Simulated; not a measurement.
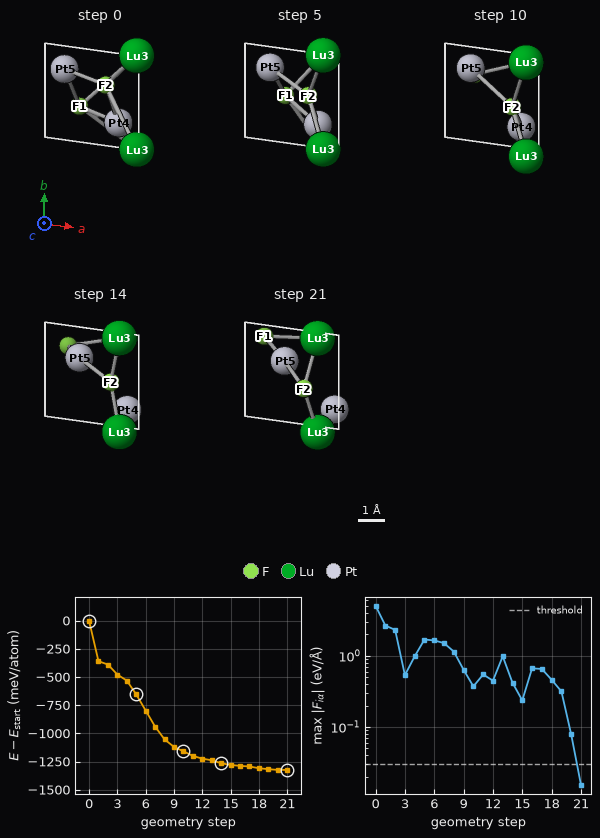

Frames of a relaxation of solid LuPt2F2 (a generated structure, set up in P1), marked on the history of the run. A ball-and-stick model of the cell of the calculation, seen along the c axis.

The start is a swapped structure.

Computed with an electronic-structure code, DFT, PAW plane waves, PBE.

Input file:
```yaml
crystal:
  lattice:
    - [-0.01000969, 3.91795783, 0.0160454]
    - [3.88357568, -0.01000969, 0.01794677]
    - [1.91500526, 1.93450402, -4.82881093]
  atoms:
    - { symbol: F, position: [0.368751, 0.380521, 0.264192] }
    - { symbol: F, position: [0.649627, 0.645145, 0.71978] }
    - { symbol: Lu, position: [0.980098, 0.005033, 0.99929] }
    - { symbol: Pt, position: [0.784133, 0.26363, 0.489865] }
    - { symbol: Pt, position: [0.208338, 0.754203, 0.499291] }
kpoints:
  mp_grid: { grid: [5, 5, 4], shift: [0.0, 0.0, 0.0] }
magnetization:
  spin_polarized: false
scf:
  occupations: { method: fermi_dirac }
  lower_state_search: "off"
hamiltonian:
  pseudopotentials: { kind: paw }
  xc: pbe
basis:
  ecutwfc: 420
  fft_grid_basis: typed
relax:
  max_steps: 60
  f_tol: 0.03
output:
  forces: true
  stress: true
  eigenvalues: true
  populations: true
  elf: true
  write_potential: true
  volumetric_format: npy
  dos:
    e_range: [-12, 8]
    de: 0.05
    projected: { site_lists: { F: [F], Lu: [Lu], Pt: [Pt] } }
  bader: false
checkpoint:
  read: saved_state
```

Command:
```bash
dft run input.yaml --threads 2 --pin off --max-ram 2560MiB --backend cpu --events-out ev --progress --plain --runs-dir out
```

**What happens along the run?**

Over 21 geometry steps the energy falls by 1324 meV per atom. Largest force component: 5 eV/Å at the start, 0.015 eV/Å at the end. F1 moves most: 2.12 Å roughly along [−1 3 −1]. By element the largest moves are F 2.12 Å, Lu 1.07 Å, Pt 0.98 Å. The cell stays as it was. Among the contacts that change: F1–Pt5 2.296 → 4.856 Å, F1–Pt4 2.333 → 4.490 Å, F1–Pt4 (another image) 4.427 → 2.666 Å, Lu3–Pt5 3.051 → 4.700 Å. Bonds break: F1–Pt4 (2.33 → 4.49 Å), F1–Pt5 (2.30 → 4.86 Å), F2–Pt4 (2.22 → 3.55 Å), F2–Pt4 (2.26 → 3.63 Å). Bond angles that change, for instance: Lu3–F2–Lu3 80.9° → 142.7°, F2–Lu3–F2 80.9° → 142.7°, F1–Lu3–F2 103.2° → 75.3°. The space group stays P1 (No. 1). From step 0 to 5: Lu3 moves most (0.56 Å), energy −654 meV per atom. From step 5 to 10: F1 moves most (0.96 Å), energy −505 meV per atom. From step 10 to 14: F and Pt atoms move most (0.55 Å), energy −106 meV per atom. From step 14 to 21: F2 moves most (0.54 Å), energy −59.7 meV per atom.

The run behind this (5 atoms in its input) took 6.4 min (wall time) on 2 threads (processor not recorded). The program was a development build.
